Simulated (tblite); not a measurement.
## Ge₂H₃Cl: geometry relaxation

The run: geometry relaxation of Ge₂H₃Cl, SMILES [Cl][Ge][GeH3]. Method and program: GFN2-xTB geometry optimisation, gas phase (tblite 0.8.0).

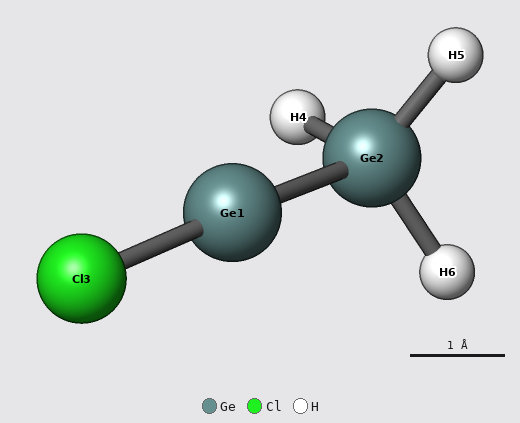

The structure as given in the input (ball-and-stick view, seen at a tilt; atoms are numbered from 1 in the order of the input). Sticks mark near contacts. Bond lengths as drawn: Cl–Ge 2.23 Å, Ge–Ge 2.40 Å and Ge–H 1.49 to 1.51 Å.

**Input file**
```
{"job": {"kind": "relax", "xc": "GFN2-xTB", "basis": "xTB"}, "charge": 0, "multiplicity": 1}
Ge    -0.331520    -1.073948    -0.866778
Ge    -1.208677     0.959757    -1.778546
Cl     0.095993    -3.075929     0.017027
H     -2.440673     1.363524    -1.007693
H     -0.193795     2.042360    -1.691979
H     -1.599082     0.715042    -3.220682
```

The first line tells a small driver script what to run in tblite; the rest is the geometry in Å.

Machine: 1 CPU thread, shared host.

Launch command:
```bash
OMP_NUM_THREADS=1 python <driver script> task.json out
```

**What the program printed**
```
step      E/eV     max force
  0    -269.35964    3.693
  1    -269.70062    3.491
  2    -270.40406    2.602
  3    -270.84393    1.638
  4    -271.10165    1.614
  5    -271.23418    1.615
  6    -271.35435    1.513
  7    -271.48993    0.921
  8    -271.53514    0.736
  9    -271.56841    0.839
 10    -271.64132    1.218
 11    -271.69317    1.058
 12    -271.75194    0.824
 13    -271.78102    0.692
 14    -271.81819    0.522
 15    -271.84646    0.590
 16    -271.87289    0.734
 17    -271.90666    0.599
 18    -271.92186    0.227
 19    -271.92594    0.209
 20    -271.92766    0.200
 21    -271.93135    0.292
 22    -271.93874    0.449
 23    -271.95190    0.579
 24    -271.96938    0.589
 25    -271.98605    0.467
 26    -271.99688    0.331
 27    -272.00340    0.272
 28    -272.01155    0.257
 29    -272.01669    0.254
 30    -272.01934    0.195
 31    -272.02111    0.226
 32    -272.02273    0.140
 33    -272.02384    0.110
 34    -272.02489    0.054
 35    -272.02501    0.036
 36    -272.02509    0.023
 37    -272.02513    0.029
 38    -272.02522    0.047
 39    -272.02537    0.064
 40    -272.02565    0.077
 41    -272.02603    0.069
 42    -272.02633    0.038
 43    -272.02648    0.030
 44    -272.02654    0.035
 45    -272.02662    0.037
 46    -272.02676    0.034
 47    -272.02691    0.027
 48    -272.02699    0.010
 49    -272.02701    0.003
```

**Trajectory as extended XYZ (Å, eV, eV/Å), 26 frames, from step=0 to step=49**
```
6
Properties=species:S:1:pos:R:3:forces:R:3 step=0 energy=-269.35964
Ge   -0.3315   -1.0739   -0.8668    3.6920  -0.0410   0.0710
Ge   -1.2087    0.9598   -1.7785   -2.1420  -0.2230  -0.0890
Cl    0.0960   -3.0759    0.0170   -0.9700  -1.8590   0.7930
H    -2.4407    1.3635   -1.0077   -0.3150   1.0530  -0.5090
H    -0.1938    2.0424   -1.6920   -0.1150   0.2600  -0.1700
H    -1.5991    0.7150   -3.2207   -0.1500   0.8100  -0.0960
6
Properties=species:S:1:pos:R:3:forces:R:3 step=2 energy=-270.40406
Ge   -0.1288   -1.0768   -0.8627    2.5920  -0.2060   0.1160
Ge   -1.3051    0.9413   -1.7779    0.0820  -0.7880   0.3200
Cl    0.0381   -3.1619    0.0535   -0.9870  -0.1440   0.0490
H    -2.4658    1.4234   -1.0316   -0.8320   0.9830  -0.1020
H    -0.2072    2.0466   -1.7008   -0.5910  -0.4020  -0.1120
H    -1.6091    0.7581   -3.2291   -0.2630   0.5570  -0.2720
6
Properties=species:S:1:pos:R:3:forces:R:3 step=4 energy=-271.10165
Ge    0.1704   -1.0938   -0.8515    0.5990  -0.6200   0.2650
Ge   -1.3845    0.8847   -1.7608    1.2640  -0.8440   0.5440
Cl   -0.0582   -3.2409    0.0864   -0.4130   1.2620  -0.5540
H    -2.5261    1.5239   -1.0601   -0.4770   0.4800  -0.1450
H    -0.2481    2.0324   -1.7142   -0.6940  -0.5740  -0.0320
H    -1.6313    0.8244   -3.2483   -0.2780   0.2960  -0.0790
6
Properties=species:S:1:pos:R:3:forces:R:3 step=6 energy=-271.35435
Ge    0.3501   -1.1397   -0.8300   -0.2580  -0.5350   0.2140
Ge   -1.3779    0.8188   -1.7266    0.6540  -0.2790   0.3000
Cl   -0.1235   -3.2189    0.0759   -0.0810   1.3850  -0.6020
H    -2.5690    1.5947   -1.0907    0.2020  -0.1650  -0.3070
H    -0.3011    2.0010   -1.7224   -0.3830  -0.4370   0.0600
H    -1.6563    0.8750   -3.2549   -0.1330   0.0310   0.3340
6
Properties=species:S:1:pos:R:3:forces:R:3 step=8 energy=-271.53514
Ge    0.3952   -1.1961   -0.8064    0.0680   0.4920  -0.2320
Ge   -1.3212    0.7664   -1.6899   -0.3960  -0.0590  -0.0400
Cl   -0.1556   -3.1029    0.0252   -0.3560   0.3040  -0.1310
H    -2.5700    1.6089   -1.1257    0.5000  -0.4930  -0.2210
H    -0.3499    1.9580   -1.7209    0.1330  -0.0540   0.1090
H    -1.6763    0.8965   -3.2309    0.0520  -0.1910   0.5150
6
Properties=species:S:1:pos:R:3:forces:R:3 step=10 energy=-271.64132
Ge    0.3595   -1.1586   -0.8259    0.5530   0.9870  -0.4500
Ge   -1.3163    0.7488   -1.6813   -0.0170  -0.2660   0.0830
Cl   -0.1885   -3.0088   -0.0154   -0.6200  -0.3420   0.1530
H    -2.5098    1.5434   -1.1538   -0.0480  -0.1230   0.0750
H    -0.3480    1.9357   -1.7058    0.1290  -0.0890   0.0970
H    -1.6746    0.8703   -3.1664    0.0020  -0.1680   0.0410
6
Properties=species:S:1:pos:R:3:forces:R:3 step=12 energy=-271.75194
Ge    0.4487   -1.0854   -0.8618    0.0770   0.4310  -0.2120
Ge   -1.3171    0.6833   -1.6523    0.6610  -0.2120   0.1020
Cl   -0.2971   -2.9069   -0.0596   -0.3070   0.0690  -0.0210
H    -2.4648    1.4961   -1.1977   -0.6110   0.1240   0.5390
H    -0.3627    1.8888   -1.6857    0.1700  -0.1220   0.1040
H    -1.6848    0.8549   -3.0917    0.0100  -0.2890  -0.5120
6
Properties=species:S:1:pos:R:3:forces:R:3 step=14 energy=-271.81819
Ge    0.4851   -1.0203   -0.8940   -0.0850  -0.2370   0.0770
Ge   -1.2866    0.6456   -1.6349   -0.0100   0.2670  -0.0650
Cl   -0.3667   -2.8479   -0.0845   -0.0130   0.4610  -0.1930
H    -2.4702    1.4689   -1.1862   -0.2300  -0.1500   0.4450
H    -0.3532    1.8609   -1.6677    0.2150  -0.0250   0.0660
H    -1.6862    0.8236   -3.0813    0.1240  -0.3170  -0.3300
6
Properties=species:S:1:pos:R:3:forces:R:3 step=16 energy=-271.87289
Ge    0.4691   -0.9711   -0.9208    0.2270  -0.4870   0.1770
Ge   -1.2607    0.6476   -1.6331   -0.5930   0.3980  -0.1690
Cl   -0.4079   -2.7844   -0.1106   -0.0190   0.4000  -0.1640
H    -2.4867    1.4258   -1.1357    0.0850  -0.2270   0.1950
H    -0.3185    1.8466   -1.6482    0.1340   0.0960  -0.0100
H    -1.6731    0.7663   -3.1003    0.1670  -0.1800  -0.0280
6
Properties=species:S:1:pos:R:3:forces:R:3 step=18 energy=-271.92186
Ge    0.4950   -0.9549   -0.9357    0.1610  -0.1040   0.0010
Ge   -1.2677    0.6605   -1.6353   -0.2010   0.0730  -0.0770
Cl   -0.4656   -2.6862   -0.1512   -0.1100  -0.0250   0.0290
H    -2.5010    1.3752   -1.0796    0.1230  -0.1180   0.0250
H    -0.2853    1.8321   -1.6301   -0.0750   0.1730  -0.0870
H    -1.6532    0.7041   -3.1167    0.1020   0.0010   0.1090
6
Properties=species:S:1:pos:R:3:forces:R:3 step=20 energy=-271.92766
Ge    0.5131   -0.9608   -0.9358   -0.0160  -0.0200  -0.0300
Ge   -1.2763    0.6609   -1.6368    0.1540  -0.0230   0.0100
Cl   -0.4792   -2.6758   -0.1548   -0.0750  -0.0360   0.0330
H    -2.4969    1.3681   -1.0770    0.0110  -0.0620   0.0640
H    -0.2899    1.8364   -1.6329   -0.1240   0.1330  -0.0830
H    -1.6485    0.7020   -3.1114    0.0500   0.0080   0.0060
6
Properties=species:S:1:pos:R:3:forces:R:3 step=22 energy=-271.93874
Ge    0.5365   -0.9793   -0.9390   -0.1920   0.0050  -0.0280
Ge   -1.2679    0.6625   -1.6396    0.4190  -0.0210   0.1590
Cl   -0.5099   -2.6684   -0.1533   -0.0100   0.0250   0.0030
H    -2.4867    1.3448   -1.0609   -0.0560  -0.0620   0.0650
H    -0.3190    1.8708   -1.6537   -0.1140   0.0670  -0.0430
H    -1.6308    0.7005   -3.1022   -0.0470  -0.0130  -0.1560
6
Properties=species:S:1:pos:R:3:forces:R:3 step=24 energy=-271.96938
Ge    0.5689   -1.0217   -0.9620   -0.2540  -0.0250   0.0160
Ge   -1.2012    0.6782   -1.6390    0.4570   0.1960   0.3160
Cl   -0.6171   -2.6196   -0.1571    0.0650   0.0880  -0.0350
H    -2.4545    1.2370   -0.9835    0.0180  -0.1360  -0.0930
H    -0.4049    1.9891   -1.7176   -0.0550  -0.0580   0.0650
H    -1.5690    0.6679   -3.0894   -0.2310  -0.0660  -0.2690
6
Properties=species:S:1:pos:R:3:forces:R:3 step=26 energy=-271.99688
Ge    0.5624   -1.0435   -0.9898    0.1090  -0.0910   0.0300
Ge   -1.1155    0.7055   -1.6233    0.0180   0.3280   0.0440
Cl   -0.7139   -2.5477   -0.1728   -0.0370  -0.0110   0.0150
H    -2.4115    1.1133   -0.9206    0.1100  -0.1060  -0.1950
H    -0.4744    2.0836   -1.7625    0.0020  -0.0330   0.1170
H    -1.5250    0.6196   -3.0796   -0.2030  -0.0870  -0.0110
6
Properties=species:S:1:pos:R:3:forces:R:3 step=28 energy=-272.01155
Ge    0.5768   -1.0706   -1.0077    0.1240  -0.0780   0.0280
Ge   -1.0476    0.7400   -1.6068   -0.0850   0.1070  -0.2170
Cl   -0.7991   -2.4804   -0.1893   -0.0350  -0.0320   0.0210
H    -2.3643    1.0098   -0.8963    0.0440  -0.0220  -0.1180
H    -0.5356    2.1512   -1.7889    0.0470   0.1020   0.1160
H    -1.5079    0.5809   -3.0597   -0.0960  -0.0770   0.1700
6
Properties=species:S:1:pos:R:3:forces:R:3 step=30 energy=-272.01934
Ge    0.5904   -1.0962   -1.0152    0.0000  -0.0100   0.0250
Ge   -1.0069    0.7672   -1.6068    0.0360  -0.0700  -0.1780
Cl   -0.8507   -2.4442   -0.1966    0.0130   0.0010  -0.0040
H    -2.3278    0.9447   -0.8951   -0.0350   0.0330  -0.0130
H    -0.5771    2.2016   -1.8007    0.0380   0.1060   0.0960
H    -1.5056    0.5577   -3.0343   -0.0520  -0.0610   0.0730
6
Properties=species:S:1:pos:R:3:forces:R:3 step=32 energy=-272.02273
Ge    0.5926   -1.0966   -1.0127   -0.0290   0.0120   0.0240
Ge   -1.0065    0.7699   -1.6213    0.0700  -0.0870   0.0630
Cl   -0.8484   -2.4471   -0.1957    0.0190   0.0140  -0.0120
H    -2.3277    0.9462   -0.9047    0.0050   0.0270  -0.0070
H    -0.5701    2.2075   -1.7875    0.0130   0.0650   0.0430
H    -1.5177    0.5509   -3.0269   -0.0780  -0.0310  -0.1110
6
Properties=species:S:1:pos:R:3:forces:R:3 step=34 energy=-272.02489
Ge    0.5917   -1.0885   -1.0045    0.0090  -0.0040   0.0210
Ge   -1.0185    0.7577   -1.6263   -0.0360   0.0060   0.0230
Cl   -0.8232   -2.4661   -0.1916   -0.0030   0.0020  -0.0030
H    -2.3431    0.9794   -0.9185    0.0500  -0.0140  -0.0120
H    -0.5475    2.1920   -1.7689    0.0030   0.0080   0.0070
H    -1.5372    0.5563   -3.0389   -0.0240   0.0030  -0.0350
6
Properties=species:S:1:pos:R:3:forces:R:3 step=36 energy=-272.02509
Ge    0.5929   -1.0897   -1.0027    0.0020   0.0090   0.0150
Ge   -1.0181    0.7583   -1.6266   -0.0070  -0.0070  -0.0190
Cl   -0.8234   -2.4660   -0.1917   -0.0060  -0.0020  -0.0010
H    -2.3407    0.9788   -0.9212    0.0160  -0.0090   0.0140
H    -0.5472    2.1939   -1.7664   -0.0020  -0.0050   0.0000
H    -1.5413    0.5555   -3.0400   -0.0040   0.0130  -0.0090
6
Properties=species:S:1:pos:R:3:forces:R:3 step=38 energy=-272.02522
Ge    0.5938   -1.0890   -1.0008   -0.0080   0.0110   0.0150
Ge   -1.0185    0.7584   -1.6285    0.0320  -0.0070  -0.0340
Cl   -0.8259   -2.4644   -0.1924   -0.0010   0.0010  -0.0030
H    -2.3372    0.9752   -0.9189   -0.0080  -0.0030   0.0200
H    -0.5474    2.1956   -1.7659   -0.0110  -0.0210  -0.0020
H    -1.5425    0.5549   -3.0422   -0.0040   0.0190   0.0030
6
Properties=species:S:1:pos:R:3:forces:R:3 step=40 energy=-272.02565
Ge    0.5954   -1.0853   -0.9924   -0.0130   0.0030   0.0170
Ge   -1.0172    0.7564   -1.6370    0.0700   0.0050  -0.0310
Cl   -0.8334   -2.4595   -0.1951    0.0070   0.0060  -0.0060
H    -2.3259    0.9647   -0.9100   -0.0340   0.0000   0.0120
H    -0.5498    2.1971   -1.7651   -0.0170  -0.0400  -0.0070
H    -1.5468    0.5574   -3.0490   -0.0140   0.0260   0.0150
6
Properties=species:S:1:pos:R:3:forces:R:3 step=42 energy=-272.02633
Ge    0.5986   -1.0805   -0.9742   -0.0010  -0.0040   0.0130
Ge   -1.0102    0.7512   -1.6532    0.0360   0.0100   0.0010
Cl   -0.8439   -2.4529   -0.1997    0.0060   0.0030  -0.0050
H    -2.3066    0.9493   -0.8989   -0.0310  -0.0130  -0.0060
H    -0.5570    2.1956   -1.7640    0.0080  -0.0170  -0.0180
H    -1.5587    0.5680   -3.0587   -0.0190   0.0210   0.0160
6
Properties=species:S:1:pos:R:3:forces:R:3 step=44 energy=-272.02654
Ge    0.5999   -1.0808   -0.9688    0.0080   0.0030   0.0070
Ge   -1.0073    0.7495   -1.6561   -0.0110   0.0000   0.0110
Cl   -0.8433   -2.4537   -0.2001   -0.0020  -0.0040  -0.0010
H    -2.3047    0.9490   -0.9008   -0.0120  -0.0210  -0.0040
H    -0.5582    2.1931   -1.7640    0.0270   0.0120  -0.0190
H    -1.5642    0.5737   -3.0588   -0.0100   0.0110   0.0060
6
Properties=species:S:1:pos:R:3:forces:R:3 step=46 energy=-272.02676
Ge    0.6015   -1.0799   -0.9637    0.0030   0.0100   0.0030
Ge   -1.0079    0.7482   -1.6571   -0.0310  -0.0080   0.0080
Cl   -0.8398   -2.4570   -0.2002   -0.0040  -0.0060   0.0000
H    -2.3077    0.9498   -0.9042    0.0070  -0.0170   0.0010
H    -0.5532    2.1896   -1.7651    0.0250   0.0200  -0.0120
H    -1.5706    0.5801   -3.0584    0.0010   0.0020   0.0000
6
Properties=species:S:1:pos:R:3:forces:R:3 step=48 energy=-272.02699
Ge    0.6024   -1.0738   -0.9529   -0.0040   0.0060   0.0000
Ge   -1.0116    0.7451   -1.6624   -0.0100  -0.0040   0.0010
Cl   -0.8374   -2.4601   -0.2016   -0.0010  -0.0030  -0.0020
H    -2.3073    0.9456   -0.9029    0.0080  -0.0010   0.0030
H    -0.5434    2.1842   -1.7665    0.0030   0.0060  -0.0010
H    -1.5805    0.5898   -3.0623    0.0030  -0.0040  -0.0010
6
Properties=species:S:1:pos:R:3:forces:R:3 step=49 energy=-272.02701
Ge    0.6020   -1.0724   -0.9518   -0.0020   0.0020   0.0010
Ge   -1.0121    0.7448   -1.6635    0.0000   0.0000   0.0000
Cl   -0.8379   -2.4598   -0.2020    0.0000  -0.0020  -0.0030
H    -2.3061    0.9441   -0.9015    0.0020   0.0020   0.0010
H    -0.5427    2.1839   -1.7665    0.0000   0.0010  -0.0010
H    -1.5811    0.5902   -3.0633    0.0000  -0.0030   0.0010
```

**Key numbers**

```tsv
quantity	value
outcome	converged
total energy	−272.0270 eV
wall time	0.9 s
peak memory	0.18 GiB
```

Hardware used: one thread of Intel Xeon Platinum 8259CL. The machine was shared with other jobs.
